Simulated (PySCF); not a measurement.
# NMR shielding calculation of C$_{6}$H$_{11}$FO

System: C$_{6}$H$_{11}$FO, SMILES O=CCCCCCF.
Method: GIAO revPBE/6-31G* NMR shielding, non-relativistic, gas phase (PySCF 2.14.0).

The geometry comes from this level: GFN2-xTB. Figures and captions count atoms from 1; the log counts them from 0 in places.

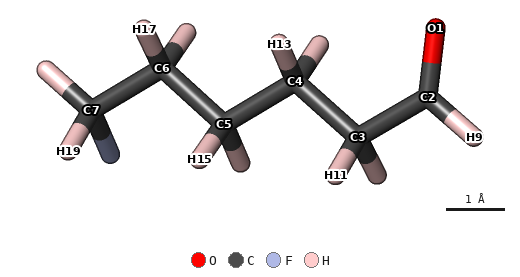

Figure 1. The structure as given in the input (stick view, seen at a tilt; atoms are numbered from 1 in the order of the input). Bond lengths as drawn: C–C 1.50 to 1.53 Å, C–F 1.38 Å, C–H 1.09 to 1.11 Å and C–O 1.20 Å.

Input
```
{"job": {"xc": "revPBE", "basis": "6-31G*", "kind": "nmr", "pop": false}, "charge": 0, "multiplicity": 1}
O      3.315062     1.679659    -0.315961
C      3.297286     0.559075     0.106469
C      2.069258    -0.261643     0.367419
C      0.780302     0.473989     0.014043
C     -0.456034    -0.364536     0.321424
C     -1.743269     0.360035    -0.068572
C     -2.976201    -0.480005     0.229489
F     -2.982407    -1.617013    -0.544508
H      4.239297     0.024572     0.348445
H      2.158253    -1.188234    -0.206929
H      2.078963    -0.544683     1.424322
H      0.799981     0.730398    -1.046637
H      0.741779     1.409941     0.574812
H     -0.404583    -1.308745    -0.224928
H     -0.482208    -0.597081     1.389245
H     -1.723682     0.589387    -1.135599
H     -1.828946     1.298785     0.480983
H     -3.898823     0.060339    -0.005346
H     -2.993833    -0.814992     1.271945
```

The first line tells a small driver script what to run in PySCF; the rest is the geometry in Å.

Launch command:
```bash
OMP_NUM_THREADS=1 python <driver script> task.json out
```

The program's output
```
coarse grid: 15512 points
cycle   1  E = -410.0350064249  dE =  7.281e-01  |g| = 9.881e-01  |ddm| = 3.864e+00
cycle   2  E = -409.0461377392  dE =  9.889e-01  |g| = 2.340e+00  |ddm| = 4.208e+00
cycle   3  E = -410.1992792142  dE = -1.153e+00  |g| = 4.349e-01  |ddm| = 3.574e+00
cycle   4  E = -410.2400885357  dE = -4.081e-02  |g| = 1.254e-01  |ddm| = 5.194e-01
cycle   5  E = -410.2427715319  dE = -2.683e-03  |g| = 4.462e-02  |ddm| = 1.282e-01
cycle   6  E = -410.2431549886  dE = -3.835e-04  |g| = 1.362e-02  |ddm| = 4.437e-02
cycle   7  E = -410.2431958879  dE = -4.090e-05  |g| = 2.804e-03  |ddm| = 1.430e-02
cycle   8  E = -410.2431975351  dE = -1.647e-06  |g| = 9.295e-04  |ddm| = 3.699e-03
final grid: 149152 points
cycle   9  E = -410.1670132062  dE = -1.813e-06  |g| = 2.287e-02  |ddm| = 4.310e-02
cycle  10  E = -410.1664655407  dE =  5.477e-04  |g| = 5.636e-02  |ddm| = 6.556e-02
cycle  11  E = -410.1671109232  dE = -6.454e-04  |g| = 8.996e-03  |ddm| = 5.076e-02
cycle  12  E = -410.1671292182  dE = -1.829e-05  |g| = 9.725e-04  |ddm| = 8.777e-03
cycle  13  E = -410.1671293737  dE = -1.555e-07  |g| = 3.021e-04  |ddm| = 1.137e-03
cycle  14  E = -410.1671293906  dE = -1.694e-08  |g| = 4.968e-05  |ddm| = 3.168e-04
cycle  15  E = -410.1671293912  dE = -5.398e-10  |g| = 1.619e-05  |ddm| = 6.357e-05
```

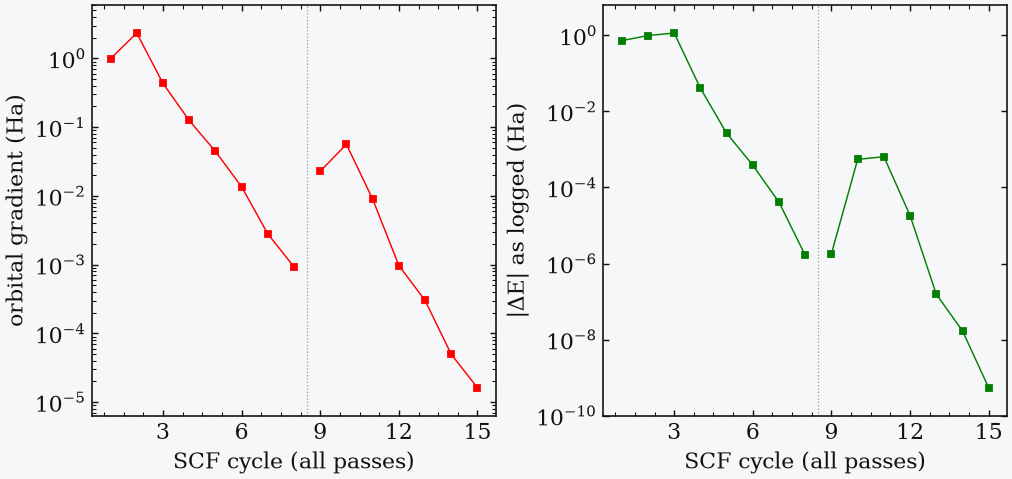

Figure 2. Convergence of the self-consistent field: orbital gradient and size of the energy change against the SCF cycle. The dotted line marks the change from a coarse to the final integration grid. The first 8 cycles use a coarse grid, the final grid takes over at cycle 9, and the field converges after 15 cycles in all.

```
converged SCF energy = -410.1671293912

GIAO shielding tensors (ppm)
atom      isotropic    diamagn.    paramagn.     s11        s22        s33       span
  0 O     -264.284     398.946    -663.230   -823.594   -351.846    382.587   1206.181
  1 C        8.726     244.667    -235.941    -74.110     -4.738    105.025    179.134
  2 C      145.200     250.966    -105.766    118.571    134.479    182.550     63.979
  3 C      165.953     246.575     -80.621    158.347    161.873    177.639     19.291
  4 C      162.019     246.231     -84.212    143.542    165.475    177.039     33.497
  5 C      157.200     246.443     -89.242    145.411    154.750    171.440     26.028
  6 C      109.419     238.894    -129.475     76.738     96.761    154.760     78.022
  7 F      412.913     472.523     -59.610    370.605    423.341    444.794     74.189
  8 H       22.202      23.214      -1.013     19.414     20.435     26.756      7.342
  9 H       29.933      31.367      -1.434     26.954     28.852     33.993      7.039
 10 H       29.994      31.230      -1.236     27.082     28.824     34.076      6.994
 11 H       30.754      33.185      -2.431     26.234     31.146     34.882      8.647
 12 H       30.636      33.133      -2.497     26.224     30.971     34.713      8.489
 13 H       30.473      32.621      -2.148     25.326     32.205     33.889      8.563
 14 H       31.227      32.938      -1.711     26.804     31.583     35.294      8.489
 15 H       30.510      31.283      -0.773     26.623     30.162     34.744      8.121
 16 H       31.045      31.266      -0.221     27.068     30.793     35.273      8.205
 17 H       27.494      26.691       0.803     22.982     28.021     31.479      8.498
 18 H       27.762      28.147      -0.385     23.747     28.069     31.470      7.723
```

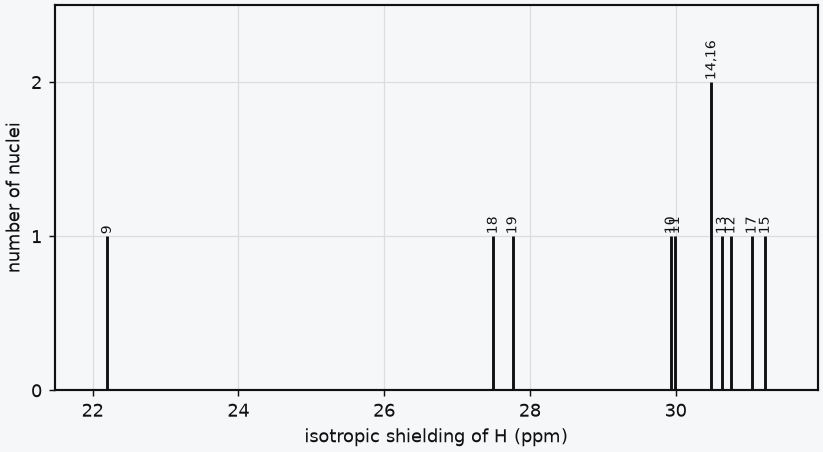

Figure 3. Isotropic shieldings of the hydrogen nuclei in this fixed geometry, labelled by atom number; shielding grows to the right, so chemical shift grows to the left. The least shielded is H9 (22.2 ppm), the most shielded H15 (31.2 ppm).

Results in brief

```json
{"quantity": "outcome", "value": "converged"}
{"quantity": "total energy", "value": "−410.167129 hartree"}
{"quantity": "HOMO", "value": "−5.43 eV"}
{"quantity": "LUMO", "value": "−1.31 eV"}
{"quantity": "dipole moment", "value": "1.76 D"}
{"quantity": "isotropic shielding, O", "value": "−264.3 ppm"}
{"quantity": "isotropic shielding, C", "value": "8.7 to 166.0 ppm"}
{"quantity": "isotropic shielding, F", "value": "412.9 ppm"}
{"quantity": "isotropic shielding, H", "value": "22.2 to 31.2 ppm"}
{"quantity": "hardware", "value": "1 CPU thread, shared host"}
{"quantity": "wall time", "value": "24 s"}
{"quantity": "peak memory", "value": "0.76 GiB"}
```

Hardware used: one thread of Arm Neoverse V1. The machine was shared with other jobs.
